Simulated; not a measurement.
**K on Rh(111): change of the work function**

Aim: the work function of Rh(111) at several coverages of K (fcc site), and the dipole that each adsorbate carries.

Method: plane-wave DFT, PBE, built-in PAW.

**1. The structure**

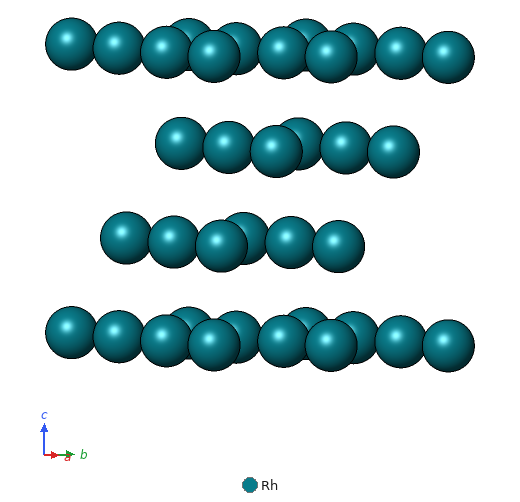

The starting structure, seen from the side, with the c axis up (rhodium blue). 3×2×1 cells are drawn. Some periodic images of atoms are drawn too.

The cell holds 4 atoms: 4 Rh. Cell: a = 2.687 Å, b = 2.687 Å, c = 24.582 Å, α = 90.0°, β = 90.0°, γ = 60.0°. Vacuum lies along c.

**2. The clean slab**

The bare slab comes first, as the zero from which every change is counted. The two lowest layers are held at bulk places and the upper ones relax. The dipole correction removes the false field that a one-sided slab makes across the periodic vacuum, so each face gets a flat vacuum level of its own.

input.yaml

```yaml
crystal:
  lattice:
    - [2.6870057685, 0.0, 0.0]
    - [1.3435028843, 2.3270152556, 0.0]
    - [0.0, 0.0, 24.5817930688]
  atoms:
    - { symbol: Rh, position: [0.0, 0.0, 0.3661246344] }
    - { symbol: Rh, position: [0.3333333333, 0.3333333333, 0.4553748781] }
    - { symbol: Rh, position: [0.6666666667, 0.6666666667, 0.5446251219] }
    - { symbol: Rh, position: [0.0, 0.0, 0.6338753656] }
kpoints:
  mp_grid: { grid: [12, 12, 1] }
hamiltonian:
  xc: pbe
scf:
  occupations: { method: fermi_dirac, width: 0.1 }
  convergence: { dr2_threshold: 1.0e-08 }
efield:
  axis: 3
  dipole_correction: true
  ramp_position: 0.97
  ramp_width: 0.06
relax:
  f_tol: 0.02
  max_steps: 60
  constraints: [{ sites: [0, 1] }]
output:
  write_potential: true
  write_density: true
  volumetric_format: npy
```

Launch:

```sh
> dft run input.yaml --threads 4 --pin off --max-ram 16384MiB --backend cpu --events-out ev --progress --plain --runs-dir out
```

Numbers of over 12 decimals in the logs are rounded to 6 here.

The program printed:

```text
Engine: dft, aarch64-unknown-linux-gnu
Pseudopotentials: kind: paw
Pseudopotential: Rh, paw, valence charge 17, recommended cutoff 420 eV (normal), Rh.paw
Functional definition: PBE
  parameter kappa = 0.804
  parameter beta = 0.066725
  exchange = pbe_x(kappa = kappa, mu = beta*pi^2/3)
  correlation = pbe_c(beta = beta)
Crystal: 4 atoms, lattice volume = 153.703 Å³
Basis set: ecut = 420 eV, 3065 PW (Γ), exchange–correlation on 36×36×360 points (8 copies of the dense FFT grid, shifted against one another)
Bands: 41, of which v1, the nominal top of the filled ones, is band 34 counted from 1 (33 counted from 0)
Symmetry: 6 space group operations
k-points: 19 of 144 (time reversal used)
Non-local potential: Rh, projectors of the file, l = 0: 3, l = 1: 2, l = 2: 2, l = 3: 1
PAW form: soft (Blöchl's): semilocal exchange-correlation on the pseudo side does not see the compensation charge
PAW one-centre angular grid: Rh, 590 points (default); XC on 64 Gauss nodes
Initial density: superposition of atomic densities (neutral atoms: chi_scale 0, normalization atom), corrected by the library's trained network
Initial wavefunctions: pseudopotential atomic-orbital guess
Functional: x = pbe(κ = 0.804, μ = 0.219515), c = pbe(β = 0.066725)
SCF iter   1: F=—  HF=-25610.048058 eV  |F-HF|=—  |Δ(HF+E_count)|=         —  Δρ=3.00e-3  dr2=7.23e-3  ethr=1.77e-3  p=-0.000 e·Å  D=-1.92e-14 V/Å  ΔV_dip=0.00 eV  dr2_dipole=1.99e-7  V_vac-E_F(+/−)=4.98/4.98 eV  ⟨swp⟩=8.3  Hψ=3723  notcnv=0  defer=3
efield: sawtooth ramp at fractional position 0.9700 (set: `efield.ramp_position`, or a place that a band, a saddle search or an elastic batch's reference lends), width 0.0600; the density the first Hamiltonian is built on has a dipole p = -0.000 e·Å; the dipole correction subtracts the counter field D = -1.92e-14 V/Å, which shifts the + side's vacuum level by +0.00 eV against the − side's; the planar-averaged density in the ramp window peaks in size at 3.7e-6 e/Å³
preconditioner: auto → LDOS  [metal: Δε(μ)=0.005 eV  Ē_g=5.586 eV  σ=0.100 eV  W_gap=0.01  n_scr=18 (ndim 8)  ℏωp=18.0 eV  f_vac=0.588  D(μ)=6.30/eV (n_scr^D=38)  β→1.0]
SCF iter   2: F=—  HF=-25610.050255 eV  |F-HF|=—  |Δ(HF+E_count)|=   2.20e-3  Δρ=1.42e-3  dr2=2.83e-3  ethr=1.06e-5  p=0.000 e·Å  D=2.16e-5 V/Å  ΔV_dip=-0.00 eV  dr2_dipole=2.84e-7  V_vac-E_F(+/−)=5.18/5.18 eV  ⟨swp⟩=3.2  Hψ=1977  notcnv=0  defer=5
SCF iter   3: F=—  HF=-25610.049790 eV  |F-HF|=—  |Δ(HF+E_count)|=   4.66e-4  Δρ=6.39e-4  dr2=1.01e-3  ethr=4.16e-6  p=0.000 e·Å  D=7.89e-6 V/Å  ΔV_dip=-0.00 eV  dr2_dipole=2.56e-8  V_vac-E_F(+/−)=5.16/5.16 eV  ⟨swp⟩=3.1  Hψ=1662  notcnv=0  defer=5
SCF iter   4: F=—  HF=-25610.049607 eV  |F-HF|=—  |Δ(HF+E_count)|=   1.82e-4  Δρ=2.42e-4  dr2=8.22e-5  ethr=1.49e-6  p=0.000 e·Å  D=4.71e-6 V/Å  ΔV_dip=-0.00 eV  dr2_dipole=6.13e-10  V_vac-E_F(+/−)=5.17/5.17 eV  ⟨swp⟩=2.0  Hψ=1119  notcnv=0  defer=5
SCF iter   5: F=—  HF=-25610.049591 eV  |F-HF|=—  |Δ(HF+E_count)|=   1.68e-5  Δρ=6.97e-5  dr2=8.06e-6  ethr=1.21e-7  p=0.000 e·Å  D=3.22e-6 V/Å  ΔV_dip=-0.00 eV  dr2_dipole=2.45e-10  V_vac-E_F(+/−)=5.17/5.17 eV  ⟨swp⟩=2.5  Hψ=1423  notcnv=0  defer=5
SCF iter   6: F=—  HF=-25610.049590 eV  |F-HF|=—  |Δ(HF+E_count)|=   6.64e-7  Δρ=1.34e-5  dr2=5.18e-7  ethr=1.18e-8  p=0.000 e·Å  D=1.21e-6 V/Å  ΔV_dip=-0.00 eV  dr2_dipole=9.29e-12  V_vac-E_F(+/−)=5.17/5.17 eV  ⟨swp⟩=2.1  Hψ=1270  notcnv=0  defer=5
SCF iter   7: F=—  HF=-25610.049590 eV  |F-HF|=—  |Δ(HF+E_count)|=   2.79e-7  Δρ=5.14e-6  dr2=1.23e-7  ethr=7.62e-10  p=0.000 e·Å  D=5.79e-7 V/Å  ΔV_dip=-0.00 eV  dr2_dipole=1.73e-12  V_vac-E_F(+/−)=5.17/5.17 eV  ⟨swp⟩=3.3  Hψ=1732  notcnv=0  defer=5
SCF iter   8: F=—  HF=-25610.049590 eV  |F-HF|=—  |Δ(HF+E_count)|=   5.12e-8  Δρ=1.84e-6  dr2=1.43e-8  ethr=1.82e-10  p=0.000 e·Å  D=2.16e-7 V/Å  ΔV_dip=-0.00 eV  dr2_dipole=2.19e-13  V_vac-E_F(+/−)=5.17/5.17 eV  ⟨swp⟩=2.2  Hψ=975  notcnv=0  defer=5
SCF iter   9: F=-25610.049590 eV  HF=-25610.049590 eV  |F-HF|=2.91e-9  |Δ(HF+E_count)|=   5.47e-9  Δρ=5.56e-7  dr2=7.73e-10  ethr=1.47e-11  p=0.000 e·Å  D=8.59e-8 V/Å  ΔV_dip=-0.00 eV  dr2_dipole=7.15e-13  V_vac-E_F(+/−)=5.17/5.17 eV  ⟨swp⟩=9.8  Hψ=5462  notcnv=0
SCF 1 converged in 9 iterations: F = -25610.049590 eV  dr2 = 7.73e-10
  greatest PAW one-centre occupation: 1.000 electrons in one spin orbital (limit 2), on the Rh atom at site 2 (counted from 0), in its partial waves of l = 0
relax step   1: F+E_penalty+E_count = -25610.04959025 eV  Δ(F+E_penalty+E_count) = +0.000e0 eV  max|allowed force component| = 3.499e-2 eV/Å  Δτ_max = 0.0000 Å  (9 SCF iters, accepted)
Initial density: handed on by an earlier stage of this run
Initial wavefunctions: those handed on with the density
iter 1 solved again at ethr=2.02e-5 eV; its pass at ethr=3.10e-3 eV (dr2=1.37e-2 eV) is discarded
SCF iter   1: F=—  HF=-25610.049956 eV  |F-HF|=—  |Δ(HF+E_count)|=         —  Δρ=1.41e-3  dr2=1.32e-2  ethr=2.02e-5  p=-0.000 e·Å  D=-1.72e-8 V/Å  ΔV_dip=0.00 eV  dr2_dipole=4.55e-3  V_vac-E_F(+/−)=5.17/5.17 eV  ⟨swp⟩=1.3  Hψ=2099  notcnv=0  defer=5
efield: sawtooth ramp at fractional position 0.9700 (set: `efield.ramp_position`, or a place that a band, a saddle search or an elastic batch's reference lends), width 0.0600; the density the first Hamiltonian is built on has a dipole p = -0.000 e·Å; the dipole correction subtracts the counter field D = -1.72e-8 V/Å, which shifts the + side's vacuum level by +0.00 eV against the − side's; the planar-averaged density in the ramp window peaks in size at 1.1e-6 e/Å³
preconditioner: auto → LDOS  [metal: Δε(μ)=0.011 eV  Ē_g=5.583 eV  σ=0.100 eV  W_gap=0.03  n_scr=18 (ndim 8)  ℏωp=18.0 eV  f_vac=0.589  D(μ)=6.28/eV (n_scr^D=38)  β→1.0]
SCF iter   2: F=—  HF=-25610.049812 eV  |F-HF|=—  |Δ(HF+E_count)|=   1.45e-4  Δρ=5.73e-4  dr2=4.48e-4  ethr=1.95e-5  p=-0.000 e·Å  D=-7.30e-5 V/Å  ΔV_dip=0.00 eV  dr2_dipole=6.02e-5  V_vac-E_F(+/−)=5.17/5.17 eV  ⟨swp⟩=1.3  Hψ=785  notcnv=0  defer=5
SCF iter   3: F=—  HF=-25610.049720 eV  |F-HF|=—  |Δ(HF+E_count)|=   9.20e-5  Δρ=3.44e-4  dr2=2.78e-4  ethr=6.58e-7  p=0.000 e·Å  D=3.36e-4 V/Å  ΔV_dip=-0.01 eV  dr2_dipole=5.68e-5  V_vac-E_F(+/−)=5.16/5.17 eV  ⟨swp⟩=3.8  Hψ=1937  notcnv=0  defer=5
SCF iter   4: F=—  HF=-25610.049680 eV  |F-HF|=—  |Δ(HF+E_count)|=   4.00e-5  Δρ=4.06e-5  dr2=4.97e-6  ethr=4.09e-7  p=0.000 e·Å  D=1.14e-4 V/Å  ΔV_dip=-0.00 eV  dr2_dipole=1.06e-8  V_vac-E_F(+/−)=5.17/5.17 eV  ⟨swp⟩=2.0  Hψ=1120  notcnv=0  defer=5
SCF iter   5: F=—  HF=-25610.049673 eV  |F-HF|=—  |Δ(HF+E_count)|=   6.23e-6  Δρ=1.60e-5  dr2=7.23e-7  ethr=7.30e-9  p=0.000 e·Å  D=1.16e-4 V/Å  ΔV_dip=-0.00 eV  dr2_dipole=1.40e-8  V_vac-E_F(+/−)=5.17/5.17 eV  ⟨swp⟩=3.6  Hψ=1778  notcnv=0  defer=5
SCF iter   6: F=—  HF=-25610.049674 eV  |F-HF|=—  |Δ(HF+E_count)|=   4.90e-7  Δρ=5.88e-6  dr2=1.11e-7  ethr=1.06e-9  p=0.000 e·Å  D=1.19e-4 V/Å  ΔV_dip=-0.00 eV  dr2_dipole=8.70e-9  V_vac-E_F(+/−)=5.17/5.17 eV  ⟨swp⟩=2.1  Hψ=1053  notcnv=0  defer=5
SCF iter   7: F=-25610.049674 eV  HF=-25610.049674 eV  |F-HF|=3.74e-8  |Δ(HF+E_count)|=   1.26e-7  Δρ=1.67e-6  dr2=5.94e-9  ethr=1.47e-11  p=0.000 e·Å  D=1.18e-4 V/Å  ΔV_dip=-0.00 eV  dr2_dipole=2.05e-11  V_vac-E_F(+/−)=5.17/5.17 eV  ⟨swp⟩=8.8  Hψ=6148  notcnv=0
SCF 2 converged in 7 iterations: F = -25610.049674 eV  dr2 = 5.94e-9
relax step   2: F+E_penalty+E_count = -25610.04967410 eV  Δ(F+E_penalty+E_count) = -8.384e-5 eV  max|allowed force component| = 2.244e-2 eV/Å  Δτ_max = 0.0127 Å  (7 SCF iters, accepted)
SCF iter   1: F=—  HF=-25610.049763 eV  |F-HF|=—  |Δ(HF+E_count)|=         —  Δρ=5.17e-4  dr2=1.81e-3  ethr=2.64e-5  p=0.000 e·Å  D=1.18e-4 V/Å  ΔV_dip=-0.00 eV  dr2_dipole=6.21e-4  V_vac-E_F(+/−)=5.17/5.17 eV  ⟨swp⟩=2.1  Hψ=1238  notcnv=0  defer=5
efield: sawtooth ramp at fractional position 0.9700 (set: `efield.ramp_position`, or a place that a band, a saddle search or an elastic batch's reference lends), width 0.0600; the density the first Hamiltonian is built on has a dipole p = 0.000 e·Å; the dipole correction subtracts the counter field D = 1.18e-4 V/Å, which shifts the + side's vacuum level by -0.00 eV against the − side's; the planar-averaged density in the ramp window peaks in size at 9.0e-7 e/Å³
preconditioner: auto → LDOS  [metal: Δε(μ)=0.011 eV  Ē_g=5.578 eV  σ=0.100 eV  W_gap=0.03  n_scr=18 (ndim 8)  ℏωp=18.0 eV  f_vac=0.589  D(μ)=6.28/eV (n_scr^D=38)  β→1.0]
SCF iter   2: F=—  HF=-25610.049743 eV  |F-HF|=—  |Δ(HF+E_count)|=   2.08e-5  Δρ=1.96e-4  dr2=5.12e-5  ethr=2.66e-6  p=0.000 e·Å  D=1.57e-4 V/Å  ΔV_dip=-0.00 eV  dr2_dipole=7.88e-6  V_vac-E_F(+/−)=5.17/5.17 eV  ⟨swp⟩=1.2  Hψ=936  notcnv=0  defer=5
SCF iter   3: F=—  HF=-25610.049729 eV  |F-HF|=—  |Δ(HF+E_count)|=   1.37e-5  Δρ=1.13e-4  dr2=3.33e-5  ethr=7.53e-8  p=0.000 e·Å  D=2.72e-6 V/Å  ΔV_dip=-0.00 eV  dr2_dipole=7.51e-6  V_vac-E_F(+/−)=5.17/5.17 eV  ⟨swp⟩=3.4  Hψ=1737  notcnv=0  defer=5
SCF iter   4: F=—  HF=-25610.049724 eV  |F-HF|=—  |Δ(HF+E_count)|=   4.52e-6  Δρ=1.39e-5  dr2=6.45e-7  ethr=4.89e-8  p=0.000 e·Å  D=7.60e-5 V/Å  ΔV_dip=-0.00 eV  dr2_dipole=1.24e-8  V_vac-E_F(+/−)=5.17/5.17 eV  ⟨swp⟩=2.0  Hψ=1111  notcnv=0  defer=5
SCF iter   5: F=—  HF=-25610.049722 eV  |F-HF|=—  |Δ(HF+E_count)|=   2.95e-6  Δρ=5.64e-6  dr2=9.33e-8  ethr=9.48e-10  p=0.000 e·Å  D=7.48e-5 V/Å  ΔV_dip=-0.00 eV  dr2_dipole=3.73e-9  V_vac-E_F(+/−)=5.17/5.17 eV  ⟨swp⟩=3.6  Hψ=1645  notcnv=0  defer=5
SCF iter   6: F=—  HF=-25610.049722 eV  |F-HF|=—  |Δ(HF+E_count)|=   1.30e-7  Δρ=1.95e-6  dr2=1.17e-8  ethr=1.37e-10  p=0.000 e·Å  D=7.30e-5 V/Å  ΔV_dip=-0.00 eV  dr2_dipole=7.61e-10  V_vac-E_F(+/−)=5.17/5.17 eV  ⟨swp⟩=2.2  Hψ=1093  notcnv=0  defer=5
SCF iter   7: F=-25610.049722 eV  HF=-25610.049722 eV  |F-HF|=9.63e-9  |Δ(HF+E_count)|=   1.96e-8  Δρ=6.17e-7  dr2=1.05e-9  ethr=1.47e-11  p=0.000 e·Å  D=7.30e-5 V/Å  ΔV_dip=-0.00 eV  dr2_dipole=6.42e-13  V_vac-E_F(+/−)=5.17/5.17 eV  ⟨swp⟩=9.8  Hψ=5444  notcnv=0
SCF 3 converged in 7 iterations: F = -25610.049722 eV  dr2 = 1.05e-9
relax step   3: F+E_penalty+E_count = -25610.04972167 eV  Δ(F+E_penalty+E_count) = -4.757e-5 eV  max|allowed force component| = 3.975e-4 eV/Å  Δτ_max = 0.0047 Å  (7 SCF iters, accepted)
NSCF: frozen V_eff on 19 k-points
the band table was solved once a step of the walk had ended and its energy, with any forces and stress, was formed, with the checks that follow a solve (3909 applications of the Hamiltonian). They found nothing against the state; the energy, forces and stress were not computed again (output.eigenvalues in the input reference)
WARN: The output density's exchange-correlation potential varies sharply where the density is thin. Do not read a vacuum level from v_tot or v_xc, or from such a field of the output density. On a cell that repeats whose density bears no net charge and no dipole along the vacuum's axis use v_es (v_loc + v_h of the components); under efield.dipole_correction with no amplitude use v_es + v_field, which holds any externa [...]
SCF converged after 7 iterations
Free energy (F): -25610.049722 eV
Harris-Foulkes:  -25610.049722 eV  (|F-HF|=9.63e-9)
Internal energy: -25609.837670 eV  (E = F + TS)
E sigma→0 (E₀):  -25609.943696 eV
Entropy (-TS):   -0.212052 eV (-53.013 meV/atom)
Fermi energy:    4.706112 eV
Dipole field:    D = 0.000072 V/Å  (p = 0.000061 e·Å, saw-weighted, corrected)
Work function:   Φ+ = 5.1674 eV   Φ− = 5.1692 eV
Levels:          The Fermi level and band energies are counted from a zero that moves with the ramp; work functions are not
--- Per-component energies (eV) ---
  E_band       = -1526.571688
  E_kinetic    = 2290.090185
  E_local      = -122491.003598  (includes V_loc(G=0)·N_el)
  E_nonlocal   = 1421.302643
  E_hartree    = 59724.727791
  E_xc         = -884.908045
  E_vxc        = -1110.509521  (∫ρ·V_xc dr)
  E_paw        = -14348.611587  (= ΣΔE_a)
  E_vpaw       = -1085.912723  (= ΣTr[D̂ρ^β])
  E_aug_tail   = 0.003404  (compensation charges beyond the density's cutoff)
  E_efield     = 0.000000  (sawtooth field / dipole correction)
  E_vefield    = 0.000014  (∫n·V_field dr)
  E_ewald      = 48678.561538
  E_smearing   = -0.212052  (= −TS)
  E_closure    = -0.000000  (closes the sum)
  Σ components = -25610.049722   (vs F -25610.049722, Δ=0.00e0)
--- Forces (eV/Å), atoms counted from 1 ---
  atom   1  Rh    -0.00000000     0.00000000     0.03097946
  atom   2  Rh    -0.00000000    -0.00000000    -0.03084720
  atom   3  Rh    -0.00000000     0.00000000    -0.00039750
  atom   4  Rh     0.00000000    -0.00000000     0.00027289
  max |Σ_I F_I| component: 7.64e-6 eV/Å
--- Band table (eV; the first three rows and the last of 19) ---
  k-point 0: bands = [... 30 lower, 2.7526, 3.6994, 3.6994, 3.9980, 3.9980, 4.7099, 4.7099, 4.8205, ... 3 higher]
  k-point 1: bands = [... 30 lower, 2.5536, 3.5756, 3.5774, 3.8488, 4.0260, 4.1381, 4.5315, 4.7073, ... 3 higher]
  k-point 2: bands = [... 30 lower, 2.9651, 3.0842, 3.3252, 3.5013, 3.8110, 4.0323, 4.6964, 5.0882, ... 3 higher]
  k-point 18: bands = [... 30 lower, 3.6443, 3.6486, 4.5244, 4.8653, 4.9521, 4.9529, 11.6585, 11.8523, ... 3 higher]
--- Relaxed structure (3 steps of the walk, 3 accepted, 0 SCFs on fresh bases) ---
  F+E_penalty+E_count = -25610.04972167 eV   max|allowed force component| = 3.975e-4 eV/Å
  atoms:
    - { symbol: Rh, position: [0.0, 0.0, 0.3661246344] }
    - { symbol: Rh, position: [0.333333, 0.333333, 0.455375] }
    - { symbol: Rh, position: [0.666667, 0.666667, 0.544472] }
    - { symbol: Rh, position: [0, 0, 0.633551] }
```

Run time: 8.9 s. Hardware: 4 threads of Arm Neoverse V1, shared host; peak memory 0.46 GiB.

The steps of the relaxation:

```tsv
step	energy less that of the first step (eV)	largest force component (eV/Å)
1	0.0000	0.0350
2	-0.0001	0.0224
3	-0.0001	0.0004
```

Forces are held to the 6 operations that the run works with; a distortion that breaks them can't arise in this run.

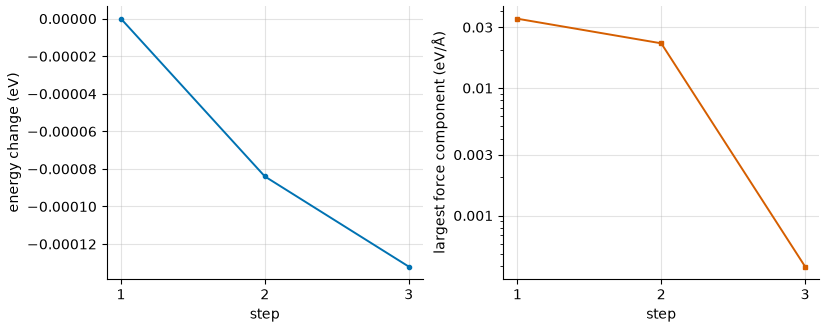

Energy and largest force along the relaxation.

Final coordinates:

```xyz
4
Lattice="2.6870 0.0000 0.0000 1.3435 2.3270 0.0000 0.0000 0.0000 24.5818" Properties=species:S:1:pos:R:3
Rh    0.0000    0.0000    9.0000
Rh    1.3435    0.7757   11.1939
Rh    2.6870    1.5513   13.3841
Rh    0.0000    0.0000   15.5738
```

Numbers from this step:

```yaml
energy_at_zero_smearing: -25609.9437 eV
work_function_upper_face: 5.167 eV
dipole_along_the_normal: 6.10e-5 e·Å
```

Running mean over 2.194 Å of the planar mean; the ramp of the sawtooth is left out. Table of electron's electrostatic potential energy less the Fermi level by z:

```tsv
z (Å)	electron's electrostatic potential energy less the Fermi level (eV)
4	5.17
5	5.16
6	5.10
7	4.16
8	-5.57
9	-12.7
10	-13.1
11	-13.2
12	-13.3
13	-13.3
14	-13.2
15	-13.0
16	-11.5
17	0.143
18	4.85
19	5.14
20	5.17
21	5.17
```

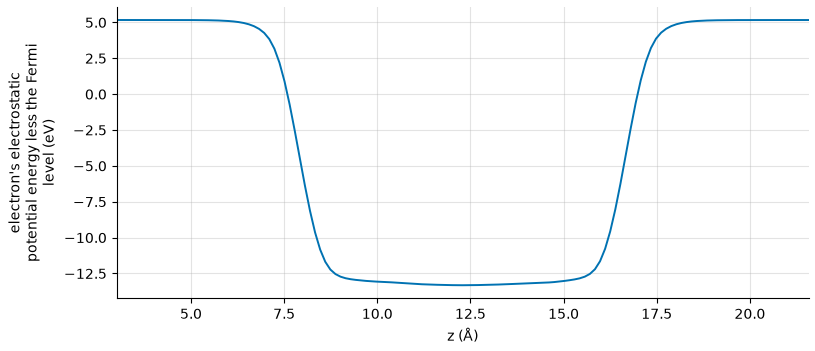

Electron's electrostatic potential energy less the Fermi level, plotted against z.

The relaxation took 3 steps and lowered the energy by 1.3e-4 eV; the largest force on the free atoms ends at 4.0e-4 eV/Å.

The work function of the upper face is 5.17 eV.

(Continued in part 2 of 4.)

[Logs are printed without paths, hosts, clocks, repeated set-up lines and the standing remarks that a program may print on its own settings, such as how far it seeks lower states.]

[Hosts, paths, dates, database ids (printed as entryN), source tags and the programs' standing remarks are cut or masked in the printed files.]

[Maps of the electrostatic potential energy from the program leave out the sawtooth potential of an applied field or a dipole correction, so their vacuum need not be flat; planar profiles and work functions include it.]
